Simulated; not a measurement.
# I(V) of Pd(100) / 3 layers LiF / Au(100)

Aim: the current through Pd(100) / 3 layers LiF / Au(100) against voltage, with the density solved under bias.

Method: plane-wave DFT, PBE+D3(BJ), PAW files; relaxation of a short slab with its lowest layers held; PAW set soft_1, in the first sound run; inputs show where later runs differ.

### Step 1. Set-up

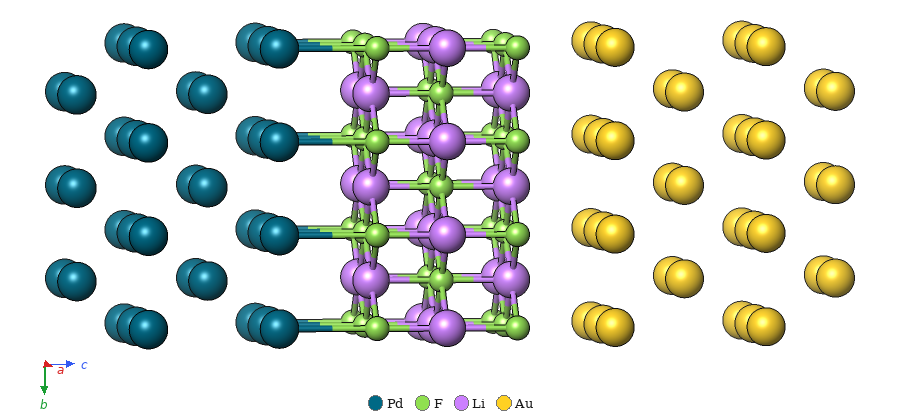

The starting structure, seen from the side, with the c axis across the page (palladium blue, fluorine green, lithium purple, gold yellow). 2×3×1 cells are drawn. Some periodic images of atoms are drawn too.

The cell holds 14 atoms: 4 Pd, 3 F, 3 Li and 4 Au. Cell: a = 2.751 Å, b = 2.751 Å, c = 37.526 Å, α = 90.0°, β = 90.0°, γ = 90.0°. It derives from LiF and Au and Pd. Vacuum lies along c.

### Step 2. Relaxation of a short slab

The distances at the junction aren't known in advance. A short slab of four layers a side finds them cheaply; its lowest layers are held. D3(BJ) dispersion is added in case the barrier binds weakly; it also acts between the metal's atoms, where it tends to overbind.

Input file input.yaml:

```yaml
crystal:
  lattice:
    - [2.7505039575, 0.0, 0.0]
    - [0.0, 2.7505039575, 0.0]
    - [0.0, 0.0, 37.5261419263]
  atoms:
    - { symbol: Pd, position: [0.5, 0.5, 0.1598885388] }
    - { symbol: Pd, position: [0.0, 0.0, 0.2117164087] }
    - { symbol: Pd, position: [0.5, 0.5, 0.2635442785] }
    - { symbol: Pd, position: [0.0, 0.0, 0.3153721484] }
    - { symbol: F, position: [0.0, 0.0, 0.3926516088] }
    - { symbol: Li, position: [0.5, 0.5, 0.3926516088] }
    - { symbol: F, position: [0.5, 0.5, 0.4481724908] }
    - { symbol: Li, position: [0.0, 0.0, 0.4481724908] }
    - { symbol: F, position: [0.0, 0.0, 0.5036933728] }
    - { symbol: Li, position: [0.5, 0.5, 0.5036933728] }
    - { symbol: Au, position: [0.0, 0.0, 0.5809728332] }
    - { symbol: Au, position: [0.5, 0.5, 0.6407042861] }
    - { symbol: Au, position: [0.0, 0.0, 0.7004357389] }
    - { symbol: Au, position: [0.5, 0.5, 0.7601671918] }
kpoints:
  mp_grid: { grid: [9, 9, 1] }
hamiltonian:
  xc: pbe
  dispersion: d3bj
  pseudopotentials: { kind: paw, paw: { folder: soft_1 } }
scf:
  occupations: { method: fermi_dirac, width: 0.1 }
relax:
  f_tol: 0.03
  max_steps: 80
  constraints: [{ sites: [0, 1] }]
output:
  write_potential: true
  write_density: true
  volumetric_format: npy
```

Launch:

```sh
$ dft run input.yaml --threads 4 --pin off --max-ram 15360MiB --backend cpu --events-out ev --progress --plain --runs-dir out
```

Numbers of over 12 decimals in the logs are rounded to 6 here.

The log of the run:

```text
Engine: dft, x86_64-unknown-linux-gnu
Pseudopotentials: kind: paw
Pseudopotential: Pd, paw, valence charge 18, recommended cutoff 420 eV (normal), soft_1/Pd.paw
Pseudopotential: F, paw, valence charge 7, recommended cutoff 420 eV (normal), soft_1/F.paw
Pseudopotential: Li, paw, valence charge 3, recommended cutoff 420 eV (normal), soft_1/Li.paw
Pseudopotential: Au, paw, valence charge 19, recommended cutoff 420 eV (normal), soft_1/Au.paw
Functional definition: PBE
  parameter kappa = 0.804
  parameter beta = 0.066725
  exchange = pbe_x(kappa = kappa, mu = beta*pi^2/3)
  correlation = pbe_c(beta = beta)
Crystal: 14 atoms, lattice volume = 283.895 Å³
Basis set: ecut = 420 eV, 5649 PW (Γ), exchange–correlation on 40×40×512 points (8 copies of the dense FFT grid, shifted against one another)
Bands: 107, of which v1, the nominal top of the filled ones, is band 89 counted from 1 (88 counted from 0)
Symmetry: 8 space group operations
Space group: P4mm (ITA 99), of the structure as read, at distance tolerance 6.6e-5 Å
k-points: 15 of 81
Non-local potential: Pd, projectors of the file, l = 0: 2, l = 1: 2, l = 2: 2, l = 3: 1
Non-local potential: F, projectors of the file, l = 0: 2, l = 1: 2, l = 2: 1
Non-local potential: Li, projectors of the file, l = 0: 3, l = 1: 2, l = 2: 1
Non-local potential: Au, projectors of the file, l = 0: 3, l = 1: 2, l = 2: 2, l = 3: 1
PAW form: soft (Blöchl's): semilocal exchange-correlation on the pseudo side does not see the compensation charge
PAW one-centre angular grid: Pd, 590 points (default); XC on 64 Gauss nodes
PAW one-centre angular grid: F, 110 points (default); XC on 64 Gauss nodes
PAW one-centre angular grid: Li, 110 points (default); XC on 96 Gauss nodes
PAW one-centre angular grid: Au, 590 points (default); XC on 64 Gauss nodes
Initial density: superposition of atomic densities (neutral atoms: chi_scale 0, normalization atom)
Initial wavefunctions: pseudopotential atomic-orbital guess
Functional: x = pbe(κ = 0.804, μ = 0.219515), c = pbe(β = 0.066725)
SCF iter   1: F=—  HF=-83560.586649 eV  |F-HF|=—  |Δ(HF+E_count)|=         —  Δρ=1.40e-1  dr2=7.07e2  ethr=3.10e-3  ⟨swp⟩=8.2  Hψ=6845  notcnv=0  defer=23
preconditioner: auto → LDOS  [metal: Δε(μ)=0.047 eV  Ē_g=8.648 eV  σ=0.100 eV  W_gap=0.12  n_scr=82 (ndim 8)  ℏωp=22.3 eV  f_vac=0.322  D(μ)=9.55/eV (n_scr^D=72)  β→1.0]
SCF iter   2: F=—  HF=-83554.916446 eV  |F-HF|=—  |Δ(HF+E_count)|=    5.67e0  Δρ=9.61e-2  dr2=2.84e1  ethr=3.10e-3  ⟨swp⟩=3.4  Hψ=4230  notcnv=0  defer=60
SCF iter   3: F=—  HF=-83548.112787 eV  |F-HF|=—  |Δ(HF+E_count)|=    6.80e0  Δρ=1.71e-2  dr2=2.15e0  ethr=3.10e-3  ⟨swp⟩=3.3  Hψ=3848  notcnv=0  defer=102
SCF iter   4: F=—  HF=-83547.813183 eV  |F-HF|=—  |Δ(HF+E_count)|=   3.00e-1  Δρ=7.32e-3  dr2=2.56e-1  ethr=1.21e-3  ⟨swp⟩=2.7  Hψ=2826  notcnv=0  defer=104
SCF iter   5: F=—  HF=-83547.790844 eV  |F-HF|=—  |Δ(HF+E_count)|=   2.23e-2  Δρ=3.55e-3  dr2=7.82e-2  ethr=1.44e-4  ⟨swp⟩=2.2  Hψ=2788  notcnv=0  defer=102
SCF iter   6: F=—  HF=-83547.786811 eV  |F-HF|=—  |Δ(HF+E_count)|=   4.03e-3  Δρ=8.29e-4  dr2=6.07e-3  ethr=4.39e-5  ⟨swp⟩=2.0  Hψ=2300  notcnv=0  defer=102
SCF iter   7: F=—  HF=-83547.786416 eV  |F-HF|=—  |Δ(HF+E_count)|=   3.95e-4  Δρ=5.65e-4  dr2=1.41e-3  ethr=3.41e-6  ⟨swp⟩=2.3  Hψ=2593  notcnv=0  defer=99
SCF iter   8: F=—  HF=-83547.786300 eV  |F-HF|=—  |Δ(HF+E_count)|=   1.16e-4  Δρ=1.56e-4  dr2=3.57e-4  ethr=7.95e-7  ⟨swp⟩=2.0  Hψ=2344  notcnv=0  defer=99
SCF iter   9: F=—  HF=-83547.786305 eV  |F-HF|=—  |Δ(HF+E_count)|=   4.65e-6  Δρ=7.93e-5  dr2=7.97e-5  ethr=2.01e-7  ⟨swp⟩=1.3  Hψ=1597  notcnv=0  defer=99
SCF iter  10: F=-83547.786292 eV  HF=-83547.786304 eV  |F-HF|=1.23e-5  |Δ(HF+E_count)|=   1.76e-7  Δρ=3.25e-5  dr2=1.43e-5  ethr=1.26e-8  ⟨swp⟩=12.0  Hψ=14533  notcnv=0
SCF 1 converged in 10 iterations: F = -83547.786292 eV  dr2 = 1.43e-5
  greatest PAW one-centre occupation: 1.000 electrons in one spin orbital (limit 2), on the Au atom at site 12 (counted from 0), in its partial waves of l = 0
relax step   1: F+E_penalty+E_count = -83547.78629214 eV  Δ(F+E_penalty+E_count) = +0.000e0 eV  max|allowed force component| = 1.689e-1 eV/Å  Δτ_max = 0.0000 Å  (10 SCF iters, dr2 threshold 2.25e-5 eV, accepted)
Initial density: handed on by an earlier stage of this run
Initial wavefunctions: those handed on with the density
iter 1 solved again at ethr=6.03e-4 eV; its pass at ethr=3.10e-3 eV (dr2=1.07e0 eV) is discarded
SCF iter   1: F=—  HF=-83547.893046 eV  |F-HF|=—  |Δ(HF+E_count)|=         —  Δρ=8.91e-3  dr2=1.08e0  ethr=6.03e-4  ⟨swp⟩=1.0  Hψ=6407  notcnv=0  defer=109
preconditioner: auto → LDOS  [metal: Δε(μ)=0.019 eV  Ē_g=10.236 eV  σ=0.100 eV  W_gap=0.05  n_scr=82 (ndim 8)  ℏωp=22.9 eV  f_vac=0.329  D(μ)=9.93/eV (n_scr^D=82)  β→1.0]
SCF iter   2: F=—  HF=-83547.848397 eV  |F-HF|=—  |Δ(HF+E_count)|=   4.46e-2  Δρ=6.64e-3  dr2=1.73e-1  ethr=6.03e-4  ⟨swp⟩=2.1  Hψ=2451  notcnv=0  defer=109
SCF iter   3: F=—  HF=-83547.816258 eV  |F-HF|=—  |Δ(HF+E_count)|=   3.21e-2  Δρ=3.34e-3  dr2=3.51e-2  ethr=9.71e-5  ⟨swp⟩=2.0  Hψ=2819  notcnv=0  defer=107
SCF iter   4: F=—  HF=-83547.808048 eV  |F-HF|=—  |Δ(HF+E_count)|=   8.21e-3  Δρ=4.36e-4  dr2=2.75e-3  ethr=1.97e-5  ⟨swp⟩=2.1  Hψ=2471  notcnv=0  defer=107
SCF iter   5: F=—  HF=-83547.807901 eV  |F-HF|=—  |Δ(HF+E_count)|=   1.47e-4  Δρ=2.38e-4  dr2=6.70e-4  ethr=1.54e-6  ⟨swp⟩=2.1  Hψ=2169  notcnv=0  defer=107
SCF iter   6: F=—  HF=-83547.807319 eV  |F-HF|=—  |Δ(HF+E_count)|=   5.82e-4  Δρ=1.09e-4  dr2=1.13e-4  ethr=3.76e-7  ⟨swp⟩=2.0  Hψ=1854  notcnv=0  defer=107
SCF iter   7: F=—  HF=-83547.807317 eV  |F-HF|=—  |Δ(HF+E_count)|=   2.10e-6  Δρ=5.52e-5  dr2=2.49e-5  ethr=6.37e-8  ⟨swp⟩=1.9  Hψ=1898  notcnv=0  defer=107
SCF iter   8: F=—  HF=-83547.807317 eV  |F-HF|=—  |Δ(HF+E_count)|=   4.06e-7  Δρ=3.23e-5  dr2=8.99e-6  ethr=1.40e-8  ⟨swp⟩=1.7  Hψ=1644  notcnv=0  defer=107
SCF iter   9: F=—  HF=-83547.807317 eV  |F-HF|=—  |Δ(HF+E_count)|=   1.68e-8  Δρ=1.52e-5  dr2=1.86e-6  ethr=5.05e-9  ⟨swp⟩=1.5  Hψ=1557  notcnv=0  defer=107
SCF iter  10: F=-83547.807317 eV  HF=-83547.807317 eV  |F-HF|=3.90e-8  |Δ(HF+E_count)|=   1.55e-7  Δρ=5.22e-6  dr2=7.32e-8  ethr=1.00e-9  ⟨swp⟩=10.3  Hψ=11214  notcnv=0
SCF 2 converged in 10 iterations: F = -83547.807317 eV  dr2 = 7.32e-8
  greatest PAW one-centre occupation: 1.000 electrons in one spin orbital (limit 2), on the Au atom at site 13 (counted from 0), in its partial waves of l = 0
relax step   2: F+E_penalty+E_count = -83547.80731671 eV  Δ(F+E_penalty+E_count) = -2.102e-2 eV  max|allowed force component| = 1.379e-1 eV/Å  Δτ_max = 0.1604 Å  (10 SCF iters, dr2 threshold 1.78e-6 eV, accepted)
SCF iter   1: F=—  HF=-83547.848851 eV  |F-HF|=—  |Δ(HF+E_count)|=         —  Δρ=5.27e-3  dr2=1.45e-1  ethr=2.12e-3  ⟨swp⟩=4.9  Hψ=3812  notcnv=0  defer=90
preconditioner: auto → LDOS  [metal: Δε(μ)=0.003 eV  Ē_g=10.232 eV  σ=0.100 eV  W_gap=0.01  n_scr=82 (ndim 8)  ℏωp=22.9 eV  f_vac=0.330  D(μ)=9.94/eV (n_scr^D=82)  β→1.0]
SCF iter   2: F=—  HF=-83547.846854 eV  |F-HF|=—  |Δ(HF+E_count)|=   2.00e-3  Δρ=4.46e-3  dr2=1.54e-1  ethr=8.16e-5  ⟨swp⟩=2.2  Hψ=3126  notcnv=0  defer=106
SCF iter   3: F=—  HF=-83547.820274 eV  |F-HF|=—  |Δ(HF+E_count)|=   2.66e-2  Δρ=1.35e-3  dr2=1.05e-2  ethr=8.16e-5  ⟨swp⟩=2.0  Hψ=2778  notcnv=0  defer=106
SCF iter   4: F=—  HF=-83547.818464 eV  |F-HF|=—  |Δ(HF+E_count)|=   1.81e-3  Δρ=3.82e-4  dr2=1.36e-3  ethr=5.91e-6  ⟨swp⟩=3.0  Hψ=2916  notcnv=0  defer=106
SCF iter   5: F=—  HF=-83547.818353 eV  |F-HF|=—  |Δ(HF+E_count)|=   1.11e-4  Δρ=1.79e-4  dr2=2.36e-4  ethr=7.63e-7  ⟨swp⟩=2.1  Hψ=2231  notcnv=0  defer=106
SCF iter   6: F=—  HF=-83547.817622 eV  |F-HF|=—  |Δ(HF+E_count)|=   7.31e-4  Δρ=7.42e-5  dr2=4.43e-5  ethr=1.33e-7  ⟨swp⟩=2.1  Hψ=2386  notcnv=0  defer=105
SCF iter   7: F=—  HF=-83547.817621 eV  |F-HF|=—  |Δ(HF+E_count)|=   1.34e-6  Δρ=3.91e-5  dr2=1.30e-5  ethr=2.49e-8  ⟨swp⟩=2.0  Hψ=1998  notcnv=0  defer=105
SCF iter   8: F=—  HF=-83547.817621 eV  |F-HF|=—  |Δ(HF+E_count)|=   2.69e-7  Δρ=1.85e-5  dr2=2.89e-6  ethr=7.31e-9  ⟨swp⟩=2.0  Hψ=1942  notcnv=0  defer=105
SCF iter   9: F=-83547.817620 eV  HF=-83547.817621 eV  |F-HF|=3.09e-7  |Δ(HF+E_count)|=   1.41e-8  Δρ=8.08e-6  dr2=4.26e-7  ethr=6.67e-10  ⟨swp⟩=10.4  Hψ=11443  notcnv=0
SCF 3 converged in 9 iterations: F = -83547.817620 eV  dr2 = 4.26e-7
relax step   3: F+E_penalty+E_count = -83547.81762050 eV  Δ(F+E_penalty+E_count) = -1.030e-2 eV  max|allowed force component| = 1.060e-1 eV/Å  Δτ_max = 0.1187 Å  (9 SCF iters, dr2 threshold 1.19e-6 eV, accepted)
[...]
relax step   4: F+E_penalty+E_count = -83547.82551795 eV  Δ(F+E_penalty+E_count) = -7.897e-3 eV  max|allowed force component| = 8.393e-2 eV/Å  Δτ_max = 0.1296 Å  (8 SCF iters, dr2 threshold 6.64e-6 eV, accepted)
[...]
relax step   5: F+E_penalty+E_count = -83547.82838798 eV  Δ(F+E_penalty+E_count) = -2.870e-3 eV  max|allowed force component| = 3.443e-2 eV/Å  Δτ_max = 0.0947 Å  (7 SCF iters, dr2 threshold 4.16e-6 eV, accepted)
SCF iter   1: F=—  HF=-83547.829753 eV  |F-HF|=—  |Δ(HF+E_count)|=         —  Δρ=5.41e-4  dr2=2.82e-3  ethr=1.39e-5  ⟨swp⟩=3.5  Hψ=3050  notcnv=0  defer=103
preconditioner: auto → LDOS  [metal: Δε(μ)=0.027 eV  Ē_g=10.276 eV  σ=0.100 eV  W_gap=0.07  n_scr=82 (ndim 8)  ℏωp=22.9 eV  f_vac=0.334  D(μ)=9.91/eV (n_scr^D=82)  β→1.0]
SCF iter   2: F=—  HF=-83547.829710 eV  |F-HF|=—  |Δ(HF+E_count)|=   4.28e-5  Δρ=3.85e-4  dr2=1.16e-3  ethr=1.58e-6  ⟨swp⟩=2.0  Hψ=2875  notcnv=0  defer=104
SCF iter   3: F=—  HF=-83547.829515 eV  |F-HF|=—  |Δ(HF+E_count)|=   1.95e-4  Δρ=1.15e-4  dr2=1.45e-4  ethr=6.51e-7  ⟨swp⟩=2.1  Hψ=2599  notcnv=0  defer=104
SCF iter   4: F=—  HF=-83547.829494 eV  |F-HF|=—  |Δ(HF+E_count)|=   2.13e-5  Δρ=3.60e-5  dr2=2.05e-5  ethr=8.16e-8  ⟨swp⟩=2.9  Hψ=2455  notcnv=0  defer=104
SCF iter   5: F=—  HF=-83547.829012 eV  |F-HF|=—  |Δ(HF+E_count)|=   4.82e-4  Δρ=1.81e-5  dr2=2.59e-6  ethr=1.15e-8  ⟨swp⟩=2.1  Hψ=2344  notcnv=0  defer=104
SCF iter   6: F=—  HF=-83547.829013 eV  |F-HF|=—  |Δ(HF+E_count)|=   1.57e-7  Δρ=9.05e-6  dr2=7.34e-7  ethr=1.46e-9  ⟨swp⟩=2.0  Hψ=1998  notcnv=0  defer=104
SCF iter   7: F=—  HF=-83547.829013 eV  |F-HF|=—  |Δ(HF+E_count)|=   1.69e-8  Δρ=4.44e-6  dr2=2.08e-7  ethr=4.12e-10  ⟨swp⟩=1.9  Hψ=1945  notcnv=0  defer=104
SCF iter   8: F=-83547.829013 eV  HF=-83547.829013 eV  |F-HF|=4.32e-8  |Δ(HF+E_count)|=   4.02e-9  Δρ=2.42e-6  dr2=5.67e-8  ethr=5.62e-11  ⟨swp⟩=9.1  Hψ=10061  notcnv=0
SCF 6 converged in 8 iterations: F = -83547.829013 eV  dr2 = 5.67e-8
relax step   6: F+E_penalty+E_count = -83547.82901251 eV  Δ(F+E_penalty+E_count) = -6.245e-4 eV  max|allowed force component| = 2.172e-2 eV/Å  Δτ_max = 0.0140 Å  (8 SCF iters, accepted)
NSCF: frozen V_eff on 15 k-points
the band table was solved once a step of the walk had ended and its energy, with any forces and stress, was formed, with the checks that follow a solve (8423 applications of the Hamiltonian). They found nothing against the state; the energy, forces and stress were not computed again (output.eigenvalues in the input reference)
WARN: The output density's exchange-correlation potential varies sharply where the density is thin. Do not read a vacuum level from v_tot or v_xc, or from such a field of the output density. On a cell that repeats whose density bears no net charge and no dipole along the vacuum's axis use v_es (v_loc + v_h of the components); under efield.dipole_correction with no amplitude use v_es + v_field, which holds any externa [...]
SCF converged after 8 iterations
Free energy (F): -83547.829013 eV
Harris-Foulkes:  -83547.829013 eV  (|F-HF|=4.32e-8)
Internal energy: -83547.518187 eV  (E = F + TS)
E sigma→0 (E₀):  -83547.673600 eV
Entropy (-TS):   -0.310825 eV (-22.202 meV/atom)
Fermi energy:    7.809580 eV
--- Per-component energies (eV) ---
  E_band       = -3428.374123
  E_kinetic    = 4757.864114
  E_local      = -247027.776533  (includes V_loc(G=0)·N_el)
  E_nonlocal   = 2080.027036
  E_hartree    = 121204.070106
  E_xc         = -1674.776887
  E_vxc        = -2079.310399  (∫ρ·V_xc dr)
  E_paw        = -54860.070651  (= ΣΔE_a)
  E_vpaw       = -3567.284478  (= ΣTr[D̂ρ^β])
  E_aug_tail   = 0.010389  (compensation charges beyond the density's cutoff)
  E_ewald      = 91978.515719
  E_disp       = -5.381480  (pairwise vdW)
  E_smearing   = -0.310825  (= −TS)
  E_closure    = -0.000000  (closes the sum)
  Σ components = -83547.829013   (vs F -83547.829013, Δ=0.00e0)
--- Forces (eV/Å), atoms counted from 1 ---
  atom   1  Pd     0.00000000     0.00000000    -0.00785373
  atom   2  Pd     0.00000000     0.00000000    -0.00359714
  atom   3  Pd    -0.00000000     0.00000000     0.00178579
  atom   4  Pd    -0.00000000     0.00000000     0.00623597
  atom   5  F      0.00000000     0.00000000    -0.01800653
  atom   6  Li     0.00000000     0.00000000     0.01444579
  atom   7  F      0.00000000     0.00000000    -0.00739070
  atom   8  Li     0.00000000     0.00000000     0.00411166
  atom   9  F      0.00000000     0.00000000    -0.01661390
  atom  10  Li    -0.00000000     0.00000000     0.02172478
  atom  11  Au     0.00000000     0.00000000     0.00242491
  atom  12  Au     0.00000000     0.00000000     0.00033087
  atom  13  Au     0.00000000     0.00000000     0.00196570
  atom  14  Au    -0.00000000     0.00000000     0.00056638
  max |Σ_I F_I| component: 1.30e-4 eV/Å
--- Band table (eV; the first three rows and the last of 15) ---
  k-point 0: bands = [... 85 lower, 7.0188, 7.1258, 7.1873, 7.2101, 7.2101, 7.6292, 7.7924, 7.9006, ... 14 higher]
  k-point 1: bands = [... 85 lower, 6.7938, 6.9237, 7.0655, 7.4191, 7.4444, 7.5657, 7.6923, 7.8757, ... 14 higher]
  k-point 2: bands = [... 85 lower, 6.5927, 6.7638, 7.0449, 7.1617, 7.2915, 7.7361, 7.8852, 8.5102, ... 14 higher]
  k-point 14: bands = [... 85 lower, 8.2008, 8.2795, 9.6604, 11.3047, 11.3664, 11.4765, 12.7000, 12.8928, ... 14 higher]
--- Relaxed structure (6 steps of the walk, 6 accepted, 0 SCFs on fresh bases) ---
  F+E_penalty+E_count = -83547.82901251 eV   max|allowed force component| = 2.172e-2 eV/Å
  atoms:
    - { symbol: Pd, position: [0.5, 0.5, 0.1598885388] }
    - { symbol: Pd, position: [0.0, 0.0, 0.2117164087] }
    - { symbol: Pd, position: [0.5, 0.5, 0.263522] }
    - { symbol: Pd, position: [0, 0.0, 0.315515] }
    - { symbol: F, position: [0, 0.0, 0.383869] }
    - { symbol: Li, position: [0.5, 0.5, 0.384707] }
    - { symbol: F, position: [0.5, 0.5, 0.438226] }
    - { symbol: Li, position: [0, 0.0, 0.439593] }
    - { symbol: F, position: [0, 0.0, 0.492847] }
    - { symbol: Li, position: [0.5, 0.5, 0.493779] }
    - { symbol: Au, position: [0, 0.0, 0.571531] }
    - { symbol: Au, position: [0.5, 0.5, 0.630903] }
    - { symbol: Au, position: [0, 0.0, 0.690188] }
    - { symbol: Au, position: [0.5, 0.5, 0.749879] }
```

The job ended after 58 s (4 threads of Intel Xeon Platinum 8488C (Sapphire Rapids), shared host; peak memory 1.1 GiB; 3.7 min of CPU time).

Relaxation path:

| step | energy less that of the first step (eV) | largest force component (eV/Å) |
| --- | --- | --- |
| 1 | 0.0000 | 0.1689 |
| 2 | -0.0210 | 0.1379 |
| 3 | -0.0313 | 0.1060 |
| 4 | -0.0392 | 0.0839 |
| 5 | -0.0421 | 0.0344 |
| 6 | -0.0427 | 0.0217 |

Forces are held to the 8 operations that the run works with; a distortion that breaks them can't arise in this run.

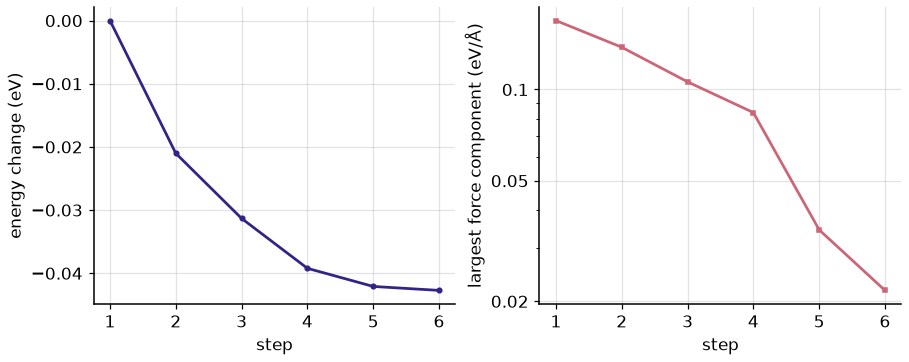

Energy and largest force along the relaxation.

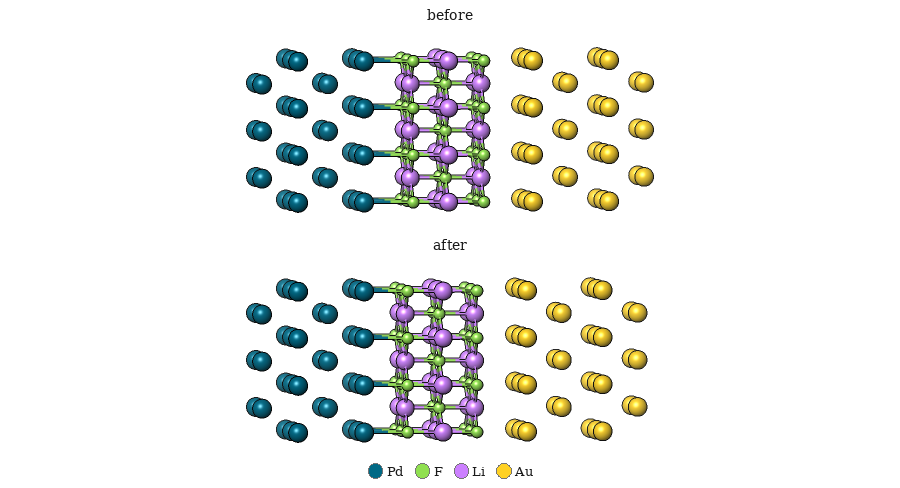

Before and after, at one scale.

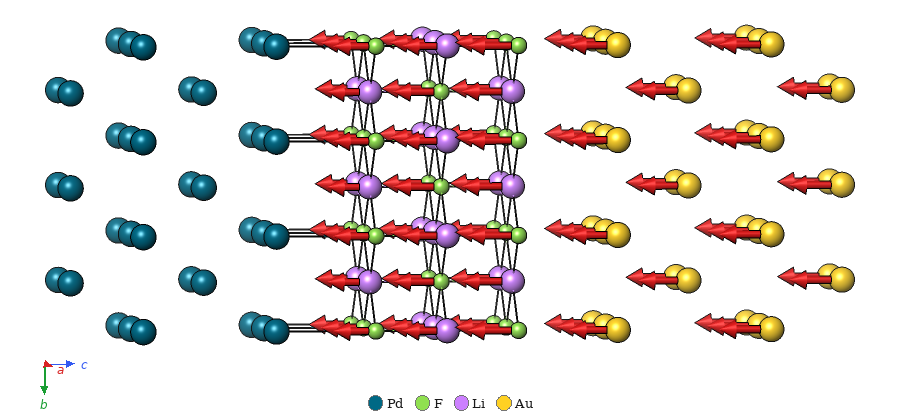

Displacements in the relaxation, exaggerated; the longest in the cell stands for 0.41 Å. 2×3×1 cells are drawn. Some periodic images of atoms are drawn too.

The atoms that moved most (Å):

| atom | dx | dy | dz | length |
| --- | --- | --- | --- | --- |
| F9 | 0.000 | 0.000 | -0.407 | 0.407 |
| Au14 | 0.000 | 0.000 | -0.386 | 0.386 |
| Au13 | 0.000 | 0.000 | -0.385 | 0.385 |
| F7 | 0.000 | 0.000 | -0.373 | 0.373 |
| Li10 | 0.000 | 0.000 | -0.372 | 0.372 |
| Au12 | 0.000 | 0.000 | -0.368 | 0.368 |
| Au11 | 0.000 | 0.000 | -0.354 | 0.354 |
| F5 | 0.000 | 0.000 | -0.330 | 0.330 |

Numbers from this step:

```
free energy             : -83547.8290 eV
energy at zero smearing : -83547.6736 eV
Fermi energy            : 7.810 eV
```

The largest force component on a free atom ends at 0.022 eV/Å, under the tolerance of 0.03, after 6 steps.

(Part 1 of 2 ends here.)

[Logs are printed without paths, hosts, clocks, repeated set-up lines and the standing remarks that a program may print on its own settings, such as how far it seeks lower states.]

[Hosts, paths, dates, database ids (printed as entryN), source tags and the programs' standing remarks are cut or masked in the printed files.]
